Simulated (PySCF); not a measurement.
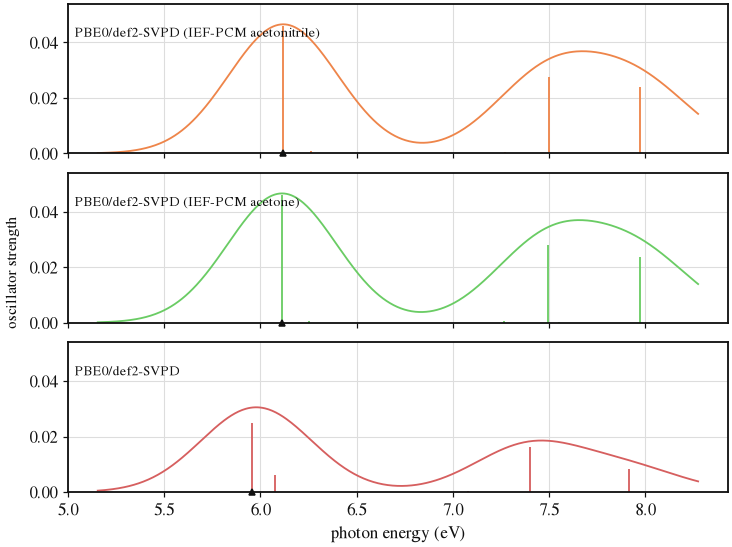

Vertical TDDFT spectra of SiH₄S (H3Si(SH)), SMILES [SiH3]S at one geometry and several levels (PySCF, at a PBE0-D3(BJ)/def2-SVP geometry (no frequency check)); sticks with Gaussians of 1/e half-width 0.40 eV, the triangle marks S1, which has the same leading orbital pair at all these levels. Only the lowest states were computed, so the high end is incomplete.

**Order the levels by their S1 energy.**

From lowest to highest: PBE0/def2-SVPD 5.95 eV, PBE0/def2-SVPD (IEF-PCM acetone) 6.11 eV, PBE0/def2-SVPD (IEF-PCM acetonitrile) 6.12 eV; a spread of 0.16 eV.

Limits of at least one run: core orbitals are frozen in the response; states above the negative HOMO energy depend on the basis.

Timing: 3 timed runs behind this (TDDFT PBE0/def2-SVPD; inputs of 6 atoms) needed 5.7 to 6.9 s of wall time each, on one thread (processor not recorded).
